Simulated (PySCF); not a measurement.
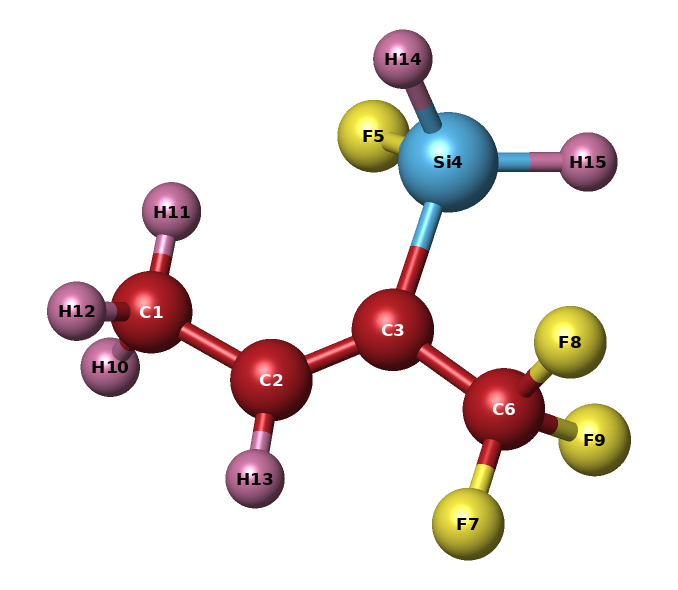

Every bond is drawn as one stick. Computed geometry: GFN2-xTB optimisation. No frequency run is at hand to confirm it as a minimum. Computed with PBE0/pcSseg-1 (PySCF 2.14.0).

### Which bond has the highest Mayer bond order?

C2–C3, 1.85, at a length of 1.331 Å.

### Which bond has the lowest Mayer bond order?

C3–Si4, 0.80, at 1.891 Å.

List the Mayer bond orders of C1–C2, C1–H10, C1–H11, C1–H12, C2–C3, C2–H13, C3–Si4, C3–C6, Si4–F5, Si4–H14, Si4–H15, C6–F7, C6–F8, C6–F9.

```
   bond  Mayer order  length (Å)
  C1–C2         1.08       1.483
 C1–H10         0.94       1.090
 C1–H11         0.95       1.085
 C1–H12         0.94       1.089
  C2–C3         1.85       1.331
 C2–H13         0.95       1.085
 C3–Si4         0.80       1.891
  C3–C6         1.03       1.490
 Si4–F5         0.90       1.611
Si4–H14         0.93       1.455
Si4–H15         0.93       1.450
  C6–F7         1.01       1.341
  C6–F8         0.97       1.351
  C6–F9         0.99       1.349
```

The geometry is semi-empirical. Around Si such bond lengths and angles can be off by a tenth of an ångström or more and by several degrees, and values that hang on the shape move with them.

Cost: the PBE0/pcSseg-1 NMR shielding run behind this (15 atoms in its input) took 63 s of wall time on one thread (processor not recorded).
